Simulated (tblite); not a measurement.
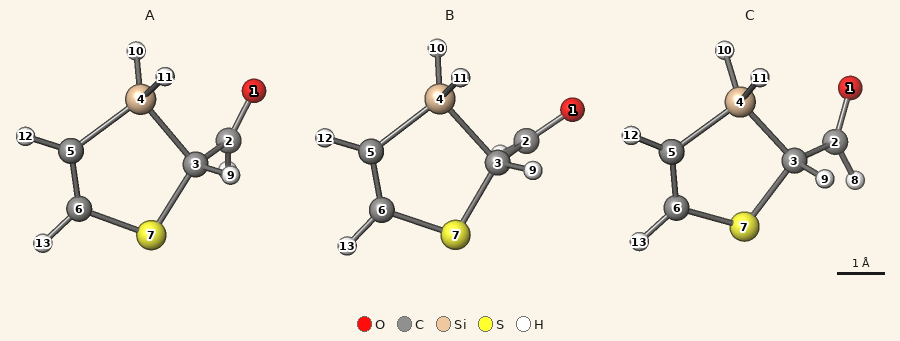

3 geometries from one relaxation of C4H6OSSi, in shuffled order. A ball-and-stick model, seen at a tilt.

Level of theory: GFN2-xTB geometry optimisation, gas phase (tblite 0.8.0). 

Question: Put them in the order of the run, from the start to the converged end.

Answer: C, A, B. They are steps 0, 37, 101, at +40.3 kJ/mol, +6.30 kJ/mol relative to the last. H8 moves most after the best rigid fit: 1.35 Å. Largest moves by element: H 1.35 Å, O 0.70 Å, S 0.51 Å, C 0.19 Å, Si 0.09 Å. Among the contacts that change: C3–Si4 1.847 → 1.952 Å, C2–C3 1.522 → 1.473 Å, C3–S7 1.867 → 1.819 Å, Si4–H11 1.496 → 1.464 Å. Among the angles between lasting bonds that change: C2–C3–Si4 117.6° → 108.2°, C5–Si4–H11 109.7° → 116.1°, S7–C6–H13 119.1° → 113.3°. Groups turn about C2–C3 by about 70°. Over 101 geometry steps the energy falls by 40.3 kJ/mol.

Timing: the GFN2-xTB geometry optimisation behind this (13 atoms in its input) took 0.55 s of wall time on one thread of Arm Neoverse V2, with a peak memory of 0.18 GiB. The host was shared, so the time is rough.
